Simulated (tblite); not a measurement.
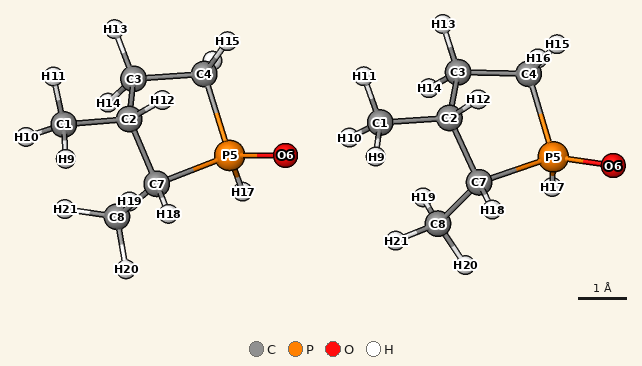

Two geometries of C₆H₁₃OP, drawn at one scale. One is the start of a relaxation, the other its converged end. Style: ball-and-stick. Shown at a tilt.

Theory: tblite 0.8.0, GFN2-xTB geometry optimisation, gas phase. 

Question: Which geometry has the lower energy?

Answer: The right one is the relaxed one. Over 108 geometry steps the energy falls by 50.1 kJ/mol. The atom that moves furthest after the best rigid fit is H21 (0.86 Å). By element the largest moves are H 0.86 Å, O 0.35 Å, C 0.20 Å, P 0.07 Å. Among the contacts that change: C2–C3 1.488 → 1.533 Å, C1–H11 1.131 → 1.088 Å, P5–O6 1.497 → 1.465 Å, C1–H9 1.115 → 1.087 Å. Among the angles between lasting bonds that change: C4–P5–H17 112.7° → 106.0°, H15–C4–H16 113.7° → 108.4°, C4–P5–O6 111.1° → 116.1°. Groups turn about C7–C8 by about 35°. Cost: 0.81 s on 1 thread of Arm Neoverse V1, on a shared host.
